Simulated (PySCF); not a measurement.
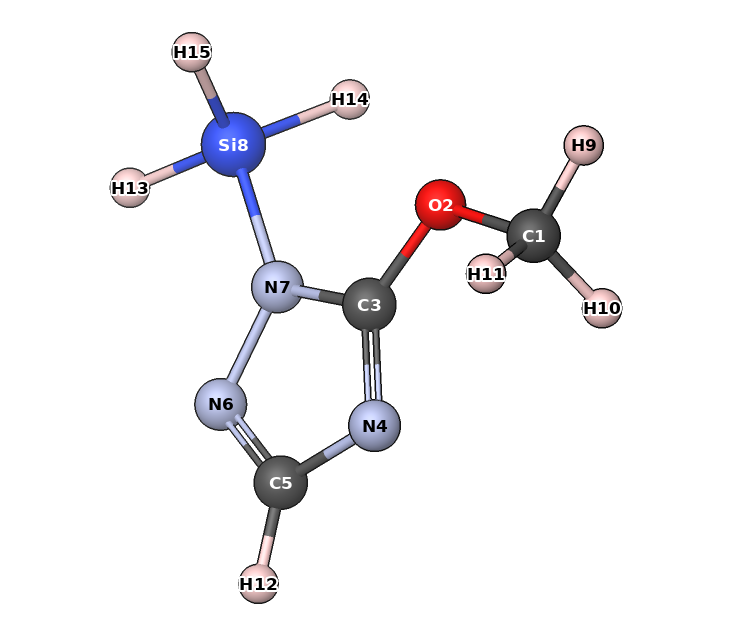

Computed geometry: GFN2-xTB optimisation. No frequency run is at hand to confirm it as a minimum. Properties computed with B3LYP/pcJ-1 indirect spin-spin coupling, non-relativistic, gas phase (PySCF 2.14.0). Isotopes: 13C, 1H, 15N, 17O, 29Si.

Give the spin–spin coupling constants of these pairs, with the number of bonds between them: C3/N7, C5/N6, N6/N7, O2/N4, N6/H14.

```
   pair  bonds apart  J (Hz)
 C3, N7            1   −14.4
 C5, N6            1     0.7
 N6, N7            1   −14.6
 O2, N4            2     1.4
N6, H14            3    −1.9
```

The geometry is semi-empirical. Around Si such bond lengths and angles can be off by a tenth of an ångström or more and by several degrees, and values that hang on the shape move with them.

Run time: the B3LYP/pcJ-1 indirect spin-spin coupling run behind this (15 atoms in its input) took 2.8 min (wall time) on one thread (processor not recorded).
